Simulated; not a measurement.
# Calculations on GeH5Br

### Relaxation

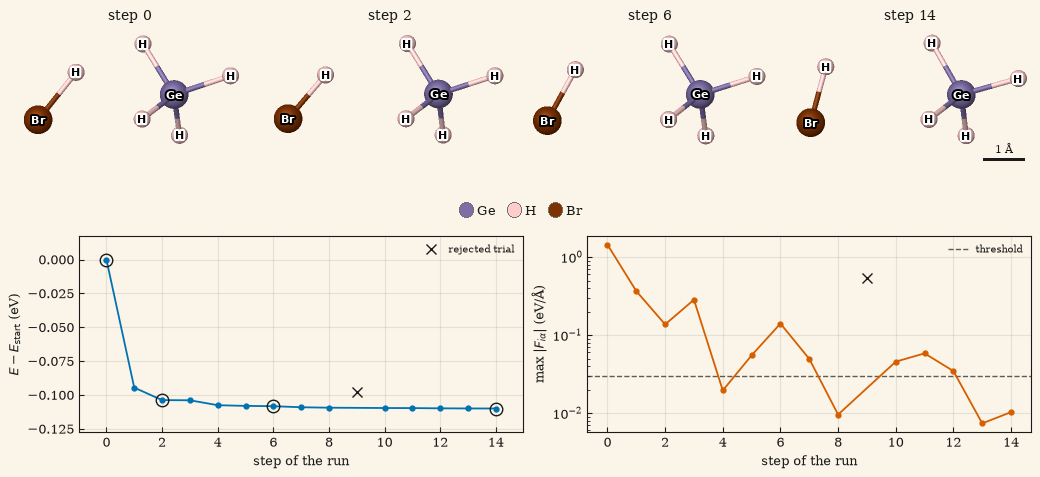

Frames of a relaxation of GeH5Br, marked on the history of the run. Style: ball-and-stick. Shown at a tilt.

The run was meant to prepare an end point of a later path (reaction) calculation, from a guessed geometry; whether the relaxed structure still is that end point isn't judged here.

Computed with an electronic-structure code, RKS r2SCAN-D4/def2-SVP.

Input file:
```yaml
crystal:
  periodic: [false, false, false]
  atoms:
    - { symbol: Ge, position_ang: [0.220231, 2.0e-06, -0.057889] }
    - { symbol: H, position_ang: [0.208866, 7.0e-06, 1.489942] }
    - { symbol: H, position_ang: [1.683678, -1.0e-06, -0.519046] }
    - { symbol: H, position_ang: [-0.492011, 1.261036, -0.548529] }
    - { symbol: H, position_ang: [-0.492011, -1.261035, -0.548522] }
    - { symbol: Br, position_ang: [-3.044214, 1.0e-05, 1.475587] }
    - { symbol: H, position_ang: [-1.605939, -1.8e-05, 1.903457] }
basis:
  gaussian: { orbitals: def2-SVP }
hamiltonian:
  xc: r2scan
  dispersion: d4
relax:
  f_tol: 0.03
  max_steps: 50
```

Command:
```bash
dft run input.yaml --threads 2 --pin off --max-ram 3072MiB --backend cpu --events-out ev --progress --plain --runs-dir out
```

Question: Describe the path.

Answer: The atom that moves furthest after the best rigid fit is H7 (0.82 Å). By element the largest moves are H 0.82 Å, Br 0.20 Å, Ge 0.19 Å. Near-neighbour distances that change, for instance: Br6–H7 1.501 → 1.424 Å, Ge1–H2 1.548 → 1.535 Å. After 13 accepted moves (14 points after the start) the energy has fallen by 0.110 eV. Largest force component: 1.4 eV/Å at the start, 0.01 eV/Å at the end. The line search rejected the trial step at point 9 of the run, counted from 0. The forces were under the threshold at step 4 (counted from 0), but the run went on from there. Cost: 28 s on 2 threads of Intel(R) Xeon(R) Platinum 8259CL CPU @ 2.50GHz (Skylake/Cascade Lake), with other jobs on the host, peak memory 0.17 GiB. From step 0 to 2: H7 moves most (0.28 Å), energy −0.104 eV. From step 2 to 6: H7 moves most (0.30 Å), energy −0.004 eV. From step 6 to 14: H7 moves most (0.27 Å), energy −0.002 eV.

### Relaxation

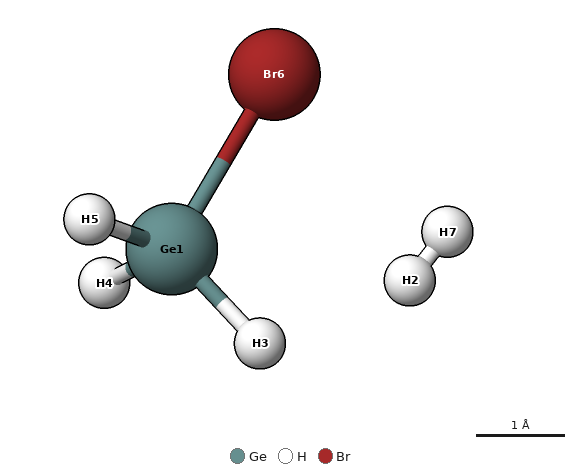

This is the input geometry for a relaxation of GeH₅Br. A ball-and-stick model, seen at a tilt.

The run was meant to prepare an end point of a later path (reaction) calculation, from a guessed geometry; whether the relaxed structure still is that end point isn't judged here.

Method: RKS r2SCAN-D4/def2-SVP.

Input
```yaml
crystal:
  periodic: [false, false, false]
  atoms:
    - { symbol: Ge, position_ang: [-0.497613, 0.0, -0.456675] }
    - { symbol: H, position_ang: [0.176021, 0.0, 2.223692] }
    - { symbol: H, position_ang: [0.737061, 0.0, 0.447058] }
    - { symbol: H, position_ang: [-0.567866, 1.265823, -1.312978] }
    - { symbol: H, position_ang: [-0.567866, -1.265823, -1.312978] }
    - { symbol: Br, position_ang: [-2.445877, 0.0, 0.901589] }
    - { symbol: H, position_ang: [-0.355261, 0.0, 2.705293] }
basis:
  gaussian: { orbitals: def2-SVP }
hamiltonian:
  xc: r2scan
  dispersion: d4
relax:
  f_tol: 0.03
  max_steps: 50
```

Command:
```bash
dft run input.yaml --threads 2 --pin off --max-ram 3072MiB --backend cpu --events-out ev --progress --plain --runs-dir out
```

> What does the optimiser find from here?

The energy falls by 0.281 eV in 12 geometry steps. Largest force component: 1.4 eV/Å at the start, 0.015 eV/Å at the end. The forces were under the threshold at step 7 (counted from 0), but the run went on from there. H2 moves most after the best rigid fit: 1.25 Å. Largest moves by element: H 1.25 Å, Ge 0.33 Å, Br 0.26 Å. Near-neighbour distances that change, for instance: Ge1–Br6 2.375 → 2.318 Å, H2–H7 0.717 → 0.759 Å.

The structure at the end:

```xyz
7

Ge   -0.5776    0.0000   -0.7742
H     0.3696    0.0000    3.4634
H     0.6712    0.0000    0.1120
H    -0.6635    1.2661   -1.6309
H    -0.6635   -1.2661   -1.6309
Br   -2.4143    0.0000    0.6399
H    -0.2433    0.0000    3.0157
```

The end point in the same view:

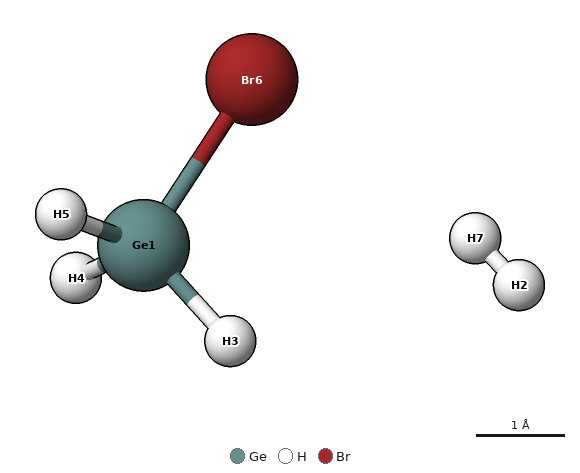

### Path

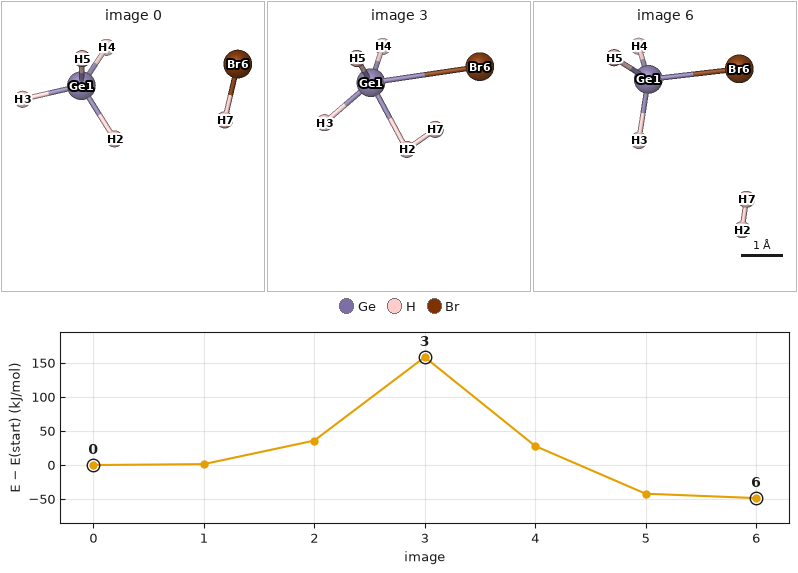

NEB run on GeH5Br, made up at the start of GeH$_{4}$ and HBr. Images are numbered from 0 (start) to 6 (end). Style: ball-and-stick. Shown from a free direction.

Theory: RKS r2SCAN-D4/def2-SVP.

Input file:
```yaml
crystal:
  periodic: [false, false, false]
  atoms:
    - { symbol: Ge, position_ang: [0.379356, 2.0e-06, -0.165932] }
    - { symbol: H, position_ang: [0.412019, 4.0e-06, 1.369207] }
    - { symbol: H, position_ang: [1.821117, -1.0e-06, -0.690822] }
    - { symbol: H, position_ang: [-0.347627, 1.254781, -0.658205] }
    - { symbol: H, position_ang: [-0.34763, -1.254778, -0.658201] }
    - { symbol: Br, position_ang: [-3.244734, 2.0e-06, 1.519277] }
    - { symbol: H, position_ang: [-2.193902, -1.0e-05, 2.479678] }
basis:
  gaussian: { orbitals: def2-SVP }
hamiltonian:
  xc: r2scan
  dispersion: d4
neb:
  order_check: false
  images: 5
  f_tol: 0.03
  max_iterations: 60
  final_atoms:
    - { symbol: Ge, position_ang: [-0.41376329, 1.38e-06, -0.77323468] }
    - { symbol: H, position_ang: [-0.03673934, -4.04e-06, 3.55256403] }
    - { symbol: H, position_ang: [0.70654226, -7.7e-07, 0.27066016] }
    - { symbol: H, position_ang: [-0.38542153, 1.26605637, -1.63372452] }
    - { symbol: H, position_ang: [-0.3854236, -1.26605163, -1.63372751] }
    - { symbol: Br, position_ang: [-2.42176841, 1.65e-06, 0.38486903] }
    - { symbol: H, position_ang: [-0.5848271, -2.97e-06, 3.02759549] }
  initial_path:
    images:
      - { positions_ang: [[0.379356, 2.0e-06, -0.165932], [0.412019, 4.0e-06, 1.369207], [1.821117, -1.0e-06, -0.690822], [-0.347627, 1.254781, -0.658205], [-0.34763, -1.254778, -0.658201], [-3.244734, 2.0e-06, 1.519277], [-2.193902, -1.0e-05, 2.479678]] }
      - { positions_ang: [[0.25739675, 1.37e-06, -0.10551752], [0.26015493, 2.23e-06, 1.55095623], [1.71071772, -7.2e-07, -0.61280407], [-0.46531536, 1.25812094, -0.61299487], [-0.46531771, -1.25811839, -0.61299284], [-3.02089981, 1.54e-06, 1.27598104], [-1.79813751, -6.98e-06, 2.31237403]] }
      - { positions_ang: [[0.13543749, 7.4e-07, -0.04510304], [0.10829085, 4.7e-07, 1.73270547], [1.60031844, -4.3e-07, -0.53478614], [-0.58300372, 1.26146088, -0.56778475], [-0.58300543, -1.26145878, -0.56778469], [-2.79706563, 1.08e-06, 1.03268508], [-1.40237302, -3.96e-06, 2.14507007]] }
      - { positions_ang: [[0.01347824, 1.2e-07, 0.01531144], [-0.04357322, -1.3e-06, 1.9144547], [1.48991917, -1.5e-07, -0.45676821], [-0.70069208, 1.26480082, -0.52257462], [-0.70069314, -1.26479918, -0.52257653], [-2.57323144, 6.2e-07, 0.78938912], [-1.00660853, -9.4e-07, 1.9777661]] }
      - { positions_ang: [[-0.1289356, 5.4e-07, -0.24753727], [-0.04129526, -2.21e-06, 2.46049114], [1.22879353, -3.5e-07, -0.21429209], [-0.59560189, 1.26521934, -0.89295792], [-0.59560329, -1.26521666, -0.89296019], [-2.52274377, 9.6e-07, 0.65454909], [-0.86601472, -1.62e-06, 2.32770923]] }
      - { positions_ang: [[-0.27134945, 9.6e-07, -0.51038598], [-0.0390173, -3.12e-06, 3.00652759], [0.9676679, -5.6e-07, 0.02818403], [-0.49051171, 1.26563786, -1.26334122], [-0.49051344, -1.26563414, -1.26334385], [-2.47225609, 1.31e-06, 0.51970906], [-0.72542091, -2.29e-06, 2.67765236]] }
      - { positions_ang: [[-0.41376329, 1.38e-06, -0.77323468], [-0.03673934, -4.04e-06, 3.55256403], [0.70654226, -7.7e-07, 0.27066016], [-0.38542153, 1.26605637, -1.63372452], [-0.3854236, -1.26605163, -1.63372751], [-2.42176841, 1.65e-06, 0.38486903], [-0.5848271, -2.97e-06, 3.02759549]] }
```

Launched with:
```bash
dft run input.yaml --threads 2 --pin off --max-ram 3072MiB --backend cpu --events-out ev --progress --plain --runs-dir out
```

Question: Read off the barrier and say what moves.

Answer: Breaking: Br6–H7 (1.42 → 1.94 at the top → 3.22 Å), Ge1–H2 (1.54 → 1.85 at the top → 4.34 Å). Forming: Ge1–Br6 (4.00 → 2.79 at the top → 2.32 Å), H2–H7 (2.83 → 0.88 at the top → 0.76 Å). The highest point, image 3, lies 158.6 kJ/mol above the start and 207.2 kJ/mol above the end; the end is at −48.6 kJ/mol relative to the start. The band converged in 17 iterations. The largest component of the band force went from 5.9 to 0.013 eV/Å. The climbing image converged on the top of the path. Its vibrational analysis gives 2 imaginary modes over 30i cm⁻¹, so it isn't confirmed as a transition state.

Limits of the set-up: the start holds two separate molecules, 2.8 Å apart at their closest, whose relative position is a soft coordinate.
